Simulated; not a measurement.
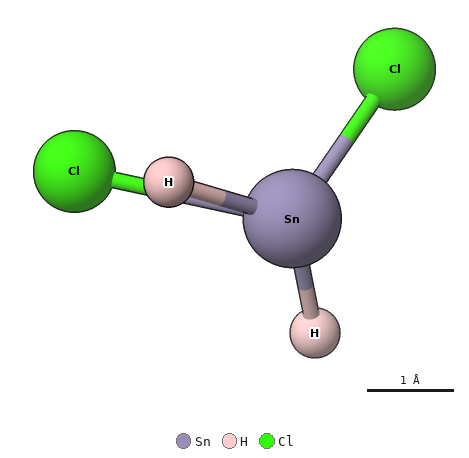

**Figure 1.** The starting structure (ball-and-stick view, seen at a tilt). Sticks mark near contacts.

## Molecular dynamics, with input and output: SnH₂Cl₂ (part 1 of 4)

SnH₂Cl₂, computed with RKS PBE0/def2-SVP.

It belongs to a series of runs on one base structure; here: dynamics from the highest image of the converged band.

### The input
```yaml
crystal:
  periodic: [false, false, false]
  atoms:
    - { symbol: Sn, position_ang: [-0.300519, 0.079549, 0.404785] }
    - { symbol: H, position_ang: [0.969585, -0.07801, 1.648339] }
    - { symbol: Cl, position_ang: [2.329462, -0.027062, 0.514611] }
    - { symbol: H, position_ang: [-0.568406, 1.335218, -0.746173] }
    - { symbol: Cl, position_ang: [-0.953222, -1.856493, -0.776263] }
basis:
  gaussian: { orbitals: def2-SVP }
hamiltonian:
  xc: pbe0
md:
  timestep: 0.5
  n_steps: 200
  ensemble: nve
  temperature: 300.0
  initial_velocities: maxwell_boltzmann
  seed: 2958
```

Run on 1 thread of Arm Neoverse V1, 24 GiB of memory available, shared host.

Run as:
```bash
dft run input.yaml --threads 1 --pin off --max-ram 2048MiB --backend cpu --events-out ev --progress --plain --runs-dir out
```

### What the program printed
```
Engine: dft, aarch64-unknown-linux-gnu
Functional definition: PBE0
  parameter a = 0.25
  parameter kappa = 0.804
  parameter beta = 0.06672455060314922
  exchange = (1 - a)*pbe_x(kappa = kappa, mu = beta*pi^2/3) + a*exact_x
  correlation = pbe_c(beta = beta)
821 factors; integrals over basis functions are off by at most 2.6e-4 eV
mean field evaluation 1: about -30892.3211 eV, gradient 1.8e1 eV
mean field evaluation 2: about -30890.3076 eV, gradient 3.1e1 eV
mean field evaluation 4: about -30893.3607 eV, gradient 1.4e0 eV
mean field evaluation 8: about -30893.3694 eV, gradient 1.1e-2 eV
mean field -30893.36939176 eV, -1135.3103848692 hartree, gradient 7.1e-6 eV, S^2 0.000000; 0 other end points of the search recorded, 0 dependent functions left out
the calculation of the forces begins
reference -30893.36941716 eV, -1135.3103858028 hartree; 29, 29 occupied and 43, 43 virtual orbitals, 821 factors
md step     0: t =     0.00 fs  T =   300.0 K  F+E_penalty+E_count = -30893.36939176 eV  E_kin = 0.116334 eV  conserved = -30893.25305776 eV  (24 SCF iters)
these checks for a lower state are left out or cut short: starts, cluster_reference, orbital_swaps, neighbouring_geometries, increment
821 factors; integrals over basis functions are off by at most 2.6e-4 eV
mean field evaluation 16: about -30893.3671 eV, gradient 3.2e-1 eV
mean field -30893.36910560 eV, -1135.3103743530 hartree, gradient 2.3e-5 eV, S^2 0.000000; 0 other end points of the search recorded, 0 dependent functions left out
the calculation of the forces begins
reference -30893.36913100 eV, -1135.3103752865 hartree; 29, 29 occupied and 43, 43 virtual orbitals, 821 factors
md step     1: t =     0.50 fs  T =   299.3 K  F+E_penalty+E_count = -30893.36910560 eV  E_kin = 0.116050 eV  conserved = -30893.25305597 eV  (22 SCF iters)
[... from here on the SCF iterations and repeated set-up lines of each step are left out, up to the last step ...]
md step     2: t =     1.00 fs  T =   297.1 K  F+E_penalty+E_count = -30893.36826755 eV  E_kin = 0.115215 eV  conserved = -30893.25305268 eV  (22 SCF iters)
md step     3: t =     1.50 fs  T =   293.7 K  F+E_penalty+E_count = -30893.36692609 eV  E_kin = 0.113878 eV  conserved = -30893.25304813 eV  (22 SCF iters)
md step     4: t =     2.00 fs  T =   289.1 K  F+E_penalty+E_count = -30893.36514923 eV  E_kin = 0.112106 eV  conserved = -30893.25304305 eV  (22 SCF iters)
md step     5: t =     2.50 fs  T =   283.6 K  F+E_penalty+E_count = -30893.36301668 eV  E_kin = 0.109979 eV  conserved = -30893.25303754 eV  (22 SCF iters)
md step     6: t =     3.00 fs  T =   277.4 K  F+E_penalty+E_count = -30893.36061356 eV  E_kin = 0.107581 eV  conserved = -30893.25303239 eV  (22 SCF iters)
md step     7: t =     3.50 fs  T =   270.8 K  F+E_penalty+E_count = -30893.35802152 eV  E_kin = 0.104994 eV  conserved = -30893.25302775 eV  (22 SCF iters)
md step     8: t =     4.00 fs  T =   263.8 K  F+E_penalty+E_count = -30893.35531317 eV  E_kin = 0.102289 eV  conserved = -30893.25302403 eV  (22 SCF iters)
md step     9: t =     4.50 fs  T =   256.7 K  F+E_penalty+E_count = -30893.35254712 eV  E_kin = 0.099526 eV  conserved = -30893.25302134 eV  (22 SCF iters)
md step    10: t =     5.00 fs  T =   249.5 K  F+E_penalty+E_count = -30893.34976646 eV  E_kin = 0.096747 eV  conserved = -30893.25301958 eV  (22 SCF iters)
md step    11: t =     5.50 fs  T =   242.4 K  F+E_penalty+E_count = -30893.34700000 eV  E_kin = 0.093982 eV  conserved = -30893.25301850 eV  (22 SCF iters)
md step    12: t =     6.00 fs  T =   235.3 K  F+E_penalty+E_count = -30893.34426624 eV  E_kin = 0.091249 eV  conserved = -30893.25301766 eV  (22 SCF iters)
md step    13: t =     6.50 fs  T =   228.4 K  F+E_penalty+E_count = -30893.34157951 eV  E_kin = 0.088563 eV  conserved = -30893.25301669 eV  (22 SCF iters)
md step    14: t =     7.00 fs  T =   221.6 K  F+E_penalty+E_count = -30893.33895688 eV  E_kin = 0.085942 eV  conserved = -30893.25301507 eV  (22 SCF iters)
md step    15: t =     7.50 fs  T =   215.1 K  F+E_penalty+E_count = -30893.33642560 eV  E_kin = 0.083413 eV  conserved = -30893.25301240 eV  (22 SCF iters)
md step    16: t =     8.00 fs  T =   208.9 K  F+E_penalty+E_count = -30893.33402957 eV  E_kin = 0.081021 eV  conserved = -30893.25300837 eV  (22 SCF iters)
md step    17: t =     8.50 fs  T =   203.3 K  F+E_penalty+E_count = -30893.33183442 eV  E_kin = 0.078832 eV  conserved = -30893.25300291 eV  (22 SCF iters)
md step    18: t =     9.00 fs  T =   198.4 K  F+E_penalty+E_count = -30893.32993024 eV  E_kin = 0.076935 eV  conserved = -30893.25299559 eV  (23 SCF iters)
md step    19: t =     9.50 fs  T =   194.6 K  F+E_penalty+E_count = -30893.32843392 eV  E_kin = 0.075447 eV  conserved = -30893.25298662 eV  (23 SCF iters)
md step    20: t =    10.00 fs  T =   192.2 K  F+E_penalty+E_count = -30893.32748834 eV  E_kin = 0.074512 eV  conserved = -30893.25297608 eV  (23 SCF iters)
md step    21: t =    10.50 fs  T =   191.6 K  F+E_penalty+E_count = -30893.32726153 eV  E_kin = 0.074297 eV  conserved = -30893.25296439 eV  (24 SCF iters)
md step    22: t =    11.00 fs  T =   193.4 K  F+E_penalty+E_count = -30893.32794369 eV  E_kin = 0.074993 eV  conserved = -30893.25295107 eV  (23 SCF iters)
md step    23: t =    11.50 fs  T =   198.1 K  F+E_penalty+E_count = -30893.32974723 eV  E_kin = 0.076811 eV  conserved = -30893.25293653 eV  (23 SCF iters)
md step    24: t =    12.00 fs  T =   206.3 K  F+E_penalty+E_count = -30893.33290411 eV  E_kin = 0.079983 eV  conserved = -30893.25292083 eV  (23 SCF iters)
md step    25: t =    12.50 fs  T =   218.6 K  F+E_penalty+E_count = -30893.33766537 eV  E_kin = 0.084761 eV  conserved = -30893.25290407 eV  (28 SCF iters)
md step    26: t =    13.00 fs  T =   235.7 K  F+E_penalty+E_count = -30893.34430079 eV  E_kin = 0.091414 eV  conserved = -30893.25288665 eV  (28 SCF iters)
md step    27: t =    13.50 fs  T =   258.5 K  F+E_penalty+E_count = -30893.35309662 eV  E_kin = 0.100228 eV  conserved = -30893.25286843 eV  (28 SCF iters)
md step    28: t =    14.00 fs  T =   287.5 K  F+E_penalty+E_count = -30893.36435296 eV  E_kin = 0.111502 eV  conserved = -30893.25285053 eV  (27 SCF iters)
md step    29: t =    14.50 fs  T =   323.7 K  F+E_penalty+E_count = -30893.37837258 eV  E_kin = 0.125538 eV  conserved = -30893.25283466 eV  (27 SCF iters)
md step    30: t =    15.00 fs  T =   367.8 K  F+E_penalty+E_count = -30893.39543867 eV  E_kin = 0.142615 eV  conserved = -30893.25282410 eV  (27 SCF iters)
md step    31: t =    15.50 fs  T =   420.2 K  F+E_penalty+E_count = -30893.41577128 eV  E_kin = 0.162947 eV  conserved = -30893.25282437 eV  (27 SCF iters)
md step    32: t =    16.00 fs  T =   481.2 K  F+E_penalty+E_count = -30893.43945108 eV  E_kin = 0.186606 eV  conserved = -30893.25284513 eV  (27 SCF iters)
md step    33: t =    16.50 fs  T =   550.3 K  F+E_penalty+E_count = -30893.46629272 eV  E_kin = 0.213392 eV  conserved = -30893.25290034 eV  (27 SCF iters)
md step    34: t =    17.00 fs  T =   625.7 K  F+E_penalty+E_count = -30893.49565644 eV  E_kin = 0.242648 eV  conserved = -30893.25300882 eV  (27 SCF iters)
md step    35: t =    17.50 fs  T =   704.0 K  F+E_penalty+E_count = -30893.52619783 eV  E_kin = 0.273005 eV  conserved = -30893.25319242 eV  (27 SCF iters)
md step    36: t =    18.00 fs  T =   779.1 K  F+E_penalty+E_count = -30893.55559772 eV  E_kin = 0.302132 eV  conserved = -30893.25346596 eV  (27 SCF iters)
md step    37: t =    18.50 fs  T =   842.2 K  F+E_penalty+E_count = -30893.58041403 eV  E_kin = 0.326595 eV  conserved = -30893.25381900 eV  (27 SCF iters)
md step    38: t =    19.00 fs  T =   882.3 K  F+E_penalty+E_count = -30893.59633499 eV  E_kin = 0.342150 eV  conserved = -30893.25418490 eV  (27 SCF iters)
md step    39: t =    19.50 fs  T =   889.3 K  F+E_penalty+E_count = -30893.59925455 eV  E_kin = 0.344840 eV  conserved = -30893.25441450 eV  (26 SCF iters)
md step    40: t =    20.00 fs  T =   859.2 K  F+E_penalty+E_count = -30893.58747613 eV  E_kin = 0.333178 eV  conserved = -30893.25429860 eV  (24 SCF iters)
md step    41: t =    20.50 fs  T =   801.8 K  F+E_penalty+E_count = -30893.56460868 eV  E_kin = 0.310920 eV  conserved = -30893.25368914 eV  (26 SCF iters)
md step    42: t =    21.00 fs  T =   744.3 K  F+E_penalty+E_count = -30893.54132764 eV  E_kin = 0.288625 eV  conserved = -30893.25270267 eV  (25 SCF iters)
md step    43: t =    21.50 fs  T =   725.6 K  F+E_penalty+E_count = -30893.53320707 eV  E_kin = 0.281388 eV  conserved = -30893.25181924 eV  (26 SCF iters)
md step    44: t =    22.00 fs  T =   778.6 K  F+E_penalty+E_count = -30893.55355232 eV  E_kin = 0.301919 eV  conserved = -30893.25163309 eV  (27 SCF iters)
md step    45: t =    22.50 fs  T =   909.3 K  F+E_penalty+E_count = -30893.60496101 eV  E_kin = 0.352599 eV  conserved = -30893.25236241 eV  (27 SCF iters)
md step    46: t =    23.00 fs  T =  1090.2 K  F+E_penalty+E_count = -30893.67638214 eV  E_kin = 0.422752 eV  conserved = -30893.25363051 eV  (27 SCF iters)
md step    47: t =    23.50 fs  T =  1273.4 K  F+E_penalty+E_count = -30893.74858979 eV  E_kin = 0.493803 eV  conserved = -30893.25478715 eV  (27 SCF iters)
md step    48: t =    24.00 fs  T =  1413.9 K  F+E_penalty+E_count = -30893.80365891 eV  E_kin = 0.548270 eV  conserved = -30893.25538888 eV  (27 SCF iters)
md step    49: t =    24.50 fs  T =  1486.2 K  F+E_penalty+E_count = -30893.83170647 eV  E_kin = 0.576330 eV  conserved = -30893.25537616 eV  (26 SCF iters)
md step    50: t =    25.00 fs  T =  1488.5 K  F+E_penalty+E_count = -30893.83214666 eV  E_kin = 0.577210 eV  conserved = -30893.25493624 eV  (30 SCF iters)
md step    51: t =    25.50 fs  T =  1436.0 K  F+E_penalty+E_count = -30893.81115739 eV  E_kin = 0.556851 eV  conserved = -30893.25430673 eV  (30 SCF iters)
md step    52: t =    26.00 fs  T =  1352.6 K  F+E_penalty+E_count = -30893.77817366 eV  E_kin = 0.524508 eV  conserved = -30893.25366567 eV  (30 SCF iters)
md step    53: t =    26.50 fs  T =  1263.6 K  F+E_penalty+E_count = -30893.74311750 eV  E_kin = 0.490008 eV  conserved = -30893.25310974 eV  (30 SCF iters)
md step    54: t =    27.00 fs  T =  1191.7 K  F+E_penalty+E_count = -30893.71478336 eV  E_kin = 0.462104 eV  conserved = -30893.25267931 eV  (30 SCF iters)
md step    55: t =    27.50 fs  T =  1154.5 K  F+E_penalty+E_count = -30893.70009252 eV  E_kin = 0.447705 eV  conserved = -30893.25238718 eV  (30 SCF iters)
md step    56: t =    28.00 fs  T =  1164.5 K  F+E_penalty+E_count = -30893.70379522 eV  E_kin = 0.451553 eV  conserved = -30893.25224194 eV  (30 SCF iters)
md step    57: t =    28.50 fs  T =  1227.6 K  F+E_penalty+E_count = -30893.72828525 eV  E_kin = 0.476027 eV  conserved = -30893.25225833 eV  (30 SCF iters)
md step    58: t =    29.00 fs  T =  1343.3 K  F+E_penalty+E_count = -30893.77335375 eV  E_kin = 0.520895 eV  conserved = -30893.25245851 eV  (26 SCF iters)
md step    59: t =    29.50 fs  T =  1503.4 K  F+E_penalty+E_count = -30893.83585835 eV  E_kin = 0.582994 eV  conserved = -30893.25286482 eV  (30 SCF iters)
md step    60: t =    30.00 fs  T =  1691.5 K  F+E_penalty+E_count = -30893.90942545 eV  E_kin = 0.655942 eV  conserved = -30893.25348316 eV  (29 SCF iters)
md step    61: t =    30.50 fs  T =  1883.0 K  F+E_penalty+E_count = -30893.98445303 eV  E_kin = 0.730180 eV  conserved = -30893.25427282 eV  (29 SCF iters)
md step    62: t =    31.00 fs  T =  2047.0 K  F+E_penalty+E_count = -30894.04887569 eV  E_kin = 0.793774 eV  conserved = -30893.25510205 eV  (29 SCF iters)
md step    63: t =    31.50 fs  T =  2152.3 K  F+E_penalty+E_count = -30894.09033864 eV  E_kin = 0.834632 eV  conserved = -30893.25570687 eV  (29 SCF iters)
md step    64: t =    32.00 fs  T =  2178.0 K  F+E_penalty+E_count = -30894.10028678 eV  E_kin = 0.844569 eV  conserved = -30893.25571736 eV  (29 SCF iters)
md step    65: t =    32.50 fs  T =  2126.3 K  F+E_penalty+E_count = -30894.07937812 eV  E_kin = 0.824530 eV  conserved = -30893.25484775 eV  (27 SCF iters)
md step    66: t =    33.00 fs  T =  2032.1 K  F+E_penalty+E_count = -30894.04126963 eV  E_kin = 0.788019 eV  conserved = -30893.25325015 eV  (26 SCF iters)
md step    67: t =    33.50 fs  T =  1955.0 K  F+E_penalty+E_count = -30894.00981958 eV  E_kin = 0.758102 eV  conserved = -30893.25171718 eV  (25 SCF iters)
md step    68: t =    34.00 fs  T =  1949.9 K  F+E_penalty+E_count = -30894.00739266 eV  E_kin = 0.756138 eV  conserved = -30893.25125438 eV  (25 SCF iters)
md step    69: t =    34.50 fs  T =  2033.3 K  F+E_penalty+E_count = -30894.04065464 eV  E_kin = 0.788460 eV  conserved = -30893.25219511 eV  (25 SCF iters)
md step    70: t =    35.00 fs  T =  2171.5 K  F+E_penalty+E_count = -30894.09594513 eV  E_kin = 0.842080 eV  conserved = -30893.25386500 eV  (26 SCF iters)
md step    71: t =    35.50 fs  T =  2304.0 K  F+E_penalty+E_count = -30894.14867905 eV  E_kin = 0.893433 eV  conserved = -30893.25524646 eV  (27 SCF iters)
md step    72: t =    36.00 fs  T =  2377.9 K  F+E_penalty+E_count = -30894.17790088 eV  E_kin = 0.922119 eV  conserved = -30893.25578144 eV  (26 SCF iters)
md step    73: t =    36.50 fs  T =  2370.6 K  F+E_penalty+E_count = -30894.17480854 eV  E_kin = 0.919284 eV  conserved = -30893.25552486 eV  (27 SCF iters)
md step    74: t =    37.00 fs  T =  2289.2 K  F+E_penalty+E_count = -30894.14253043 eV  E_kin = 0.887705 eV  conserved = -30893.25482534 eV  (27 SCF iters)
md step    75: t =    37.50 fs  T =  2159.1 K  F+E_penalty+E_count = -30894.09127618 eV  E_kin = 0.837258 eV  conserved = -30893.25401829 eV  (27 SCF iters)
md step    76: t =    38.00 fs  T =  2011.5 K  F+E_penalty+E_count = -30894.03332445 eV  E_kin = 0.780018 eV  conserved = -30893.25330688 eV  (27 SCF iters)
md step    77: t =    38.50 fs  T =  1874.8 K  F+E_penalty+E_count = -30893.97979498 eV  E_kin = 0.727022 eV  conserved = -30893.25277335 eV  (27 SCF iters)
md step    78: t =    39.00 fs  T =  1771.0 K  F+E_penalty+E_count = -30893.93920542 eV  E_kin = 0.686775 eV  conserved = -30893.25242993 eV  (24 SCF iters)
md step    79: t =    39.50 fs  T =  1714.5 K  F+E_penalty+E_count = -30893.91712828 eV  E_kin = 0.664865 eV  conserved = -30893.25226289 eV  (26 SCF iters)
md step    80: t =    40.00 fs  T =  1712.4 K  F+E_penalty+E_count = -30893.91630062 eV  E_kin = 0.664041 eV  conserved = -30893.25225949 eV  (27 SCF iters)
md step    81: t =    40.50 fs  T =  1764.8 K  F+E_penalty+E_count = -30893.93677722 eV  E_kin = 0.684358 eV  conserved = -30893.25241892 eV  (26 SCF iters)
md step    82: t =    41.00 fs  T =  1864.9 K  F+E_penalty+E_count = -30893.97594048 eV  E_kin = 0.723186 eV  conserved = -30893.25275413 eV  (26 SCF iters)
md step    83: t =    41.50 fs  T =  1998.7 K  F+E_penalty+E_count = -30894.02834626 eV  E_kin = 0.775063 eV  conserved = -30893.25328330 eV  (27 SCF iters)
md step    84: t =    42.00 fs  T =  2144.4 K  F+E_penalty+E_count = -30894.08555406 eV  E_kin = 0.831548 eV  conserved = -30893.25400558 eV  (27 SCF iters)
md step    85: t =    42.50 fs  T =  2273.1 K  F+E_penalty+E_count = -30894.13631494 eV  E_kin = 0.881457 eV  conserved = -30893.25485835 eV  (27 SCF iters)
md step    86: t =    43.00 fs  T =  2352.1 K  F+E_penalty+E_count = -30894.16776468 eV  E_kin = 0.912106 eV  conserved = -30893.25565842 eV  (27 SCF iters)
md step    87: t =    43.50 fs  T =  2352.8 K  F+E_penalty+E_count = -30894.16842737 eV  E_kin = 0.912357 eV  conserved = -30893.25607050 eV  (26 SCF iters)
md step    88: t =    44.00 fs  T =  2263.3 K  F+E_penalty+E_count = -30894.13335102 eV  E_kin = 0.877664 eV  conserved = -30893.25568718 eV  (26 SCF iters)
md step    89: t =    44.50 fs  T =  2103.2 K  F+E_penalty+E_count = -30894.06990644 eV  E_kin = 0.815579 eV  conserved = -30893.25432786 eV  (26 SCF iters)
md step    90: t =    45.00 fs  T =  1927.2 K  F+E_penalty+E_count = -30893.99976530 eV  E_kin = 0.747325 eV  conserved = -30893.25243984 eV  (26 SCF iters)
md step    91: t =    45.50 fs  T =  1806.5 K  F+E_penalty+E_count = -30893.95164407 eV  E_kin = 0.700544 eV  conserved = -30893.25110054 eV  (26 SCF iters)
md step    92: t =    46.00 fs  T =  1790.4 K  F+E_penalty+E_count = -30893.94550036 eV  E_kin = 0.694266 eV  conserved = -30893.25123409 eV  (27 SCF iters)
md step    93: t =    46.50 fs  T =  1874.0 K  F+E_penalty+E_count = -30893.97939980 eV  E_kin = 0.726685 eV  conserved = -30893.25271498 eV  (26 SCF iters)
md step    94: t =    47.00 fs  T =  2003.0 K  F+E_penalty+E_count = -30894.03122949 eV  E_kin = 0.776727 eV  conserved = -30893.25450281 eV  (27 SCF iters)
md step    95: t =    47.50 fs  T =  2109.1 K  F+E_penalty+E_count = -30894.07348892 eV  E_kin = 0.817867 eV  conserved = -30893.25562147 eV  (27 SCF iters)
md step    96: t =    48.00 fs  T =  2145.6 K  F+E_penalty+E_count = -30894.08779275 eV  E_kin = 0.832008 eV  conserved = -30893.25578452 eV  (27 SCF iters)
md step    97: t =    48.50 fs  T =  2100.7 K  F+E_penalty+E_count = -30894.06987543 eV  E_kin = 0.814621 eV  conserved = -30893.25525458 eV  (24 SCF iters)
md step    98: t =    49.00 fs  T =  1990.6 K  F+E_penalty+E_count = -30894.02636603 eV  E_kin = 0.771931 eV  conserved = -30893.25443545 eV  (27 SCF iters)
md step    99: t =    49.50 fs  T =  1844.7 K  F+E_penalty+E_count = -30893.96895504 eV  E_kin = 0.715328 eV  conserved = -30893.25362751 eV  (27 SCF iters)
md step   100: t =    50.00 fs  T =  1693.7 K  F+E_penalty+E_count = -30893.90974925 eV  E_kin = 0.656771 eV  conserved = -30893.25297843 eV  (27 SCF iters)
md step   101: t =    50.50 fs  T =  1563.4 K  F+E_penalty+E_count = -30893.85878155 eV  E_kin = 0.606251 eV  conserved = -30893.25253028 eV  (27 SCF iters)
md step   102: t =    51.00 fs  T =  1472.1 K  F+E_penalty+E_count = -30893.82314125 eV  E_kin = 0.570866 eV  conserved = -30893.25227498 eV  (27 SCF iters)
md step   103: t =    51.50 fs  T =  1430.5 K  F+E_penalty+E_count = -30893.80692876 eV  E_kin = 0.554734 eV  conserved = -30893.25219433 eV  (27 SCF iters)
md step   104: t =    52.00 fs  T =  1442.0 K  F+E_penalty+E_count = -30893.81144298 eV  E_kin = 0.559163 eV  conserved = -30893.25227963 eV  (26 SCF iters)
md step   105: t =    52.50 fs  T =  1502.8 K  F+E_penalty+E_count = -30893.83528717 eV  E_kin = 0.582749 eV  conserved = -30893.25253819 eV  (27 SCF iters)
md step   106: t =    53.00 fs  T =  1602.2 K  F+E_penalty+E_count = -30893.87428890 eV  E_kin = 0.621300 eV  conserved = -30893.25298850 eV  (27 SCF iters)
md step   107: t =    53.50 fs  T =  1721.8 K  F+E_penalty+E_count = -30893.92131073 eV  E_kin = 0.667668 eV  conserved = -30893.25364258 eV  (27 SCF iters)
md step   108: t =    54.00 fs  T =  1835.5 K  F+E_penalty+E_count = -30893.96623708 eV  E_kin = 0.711767 eV  conserved = -30893.25446975 eV  (27 SCF iters)
```

The PBE0/def2-SVP dynamics run behind this (5 atoms in its input) took 9.5 min (wall time) on one thread of Arm Neoverse V1. The machine was shared with other jobs. The program was a development build.
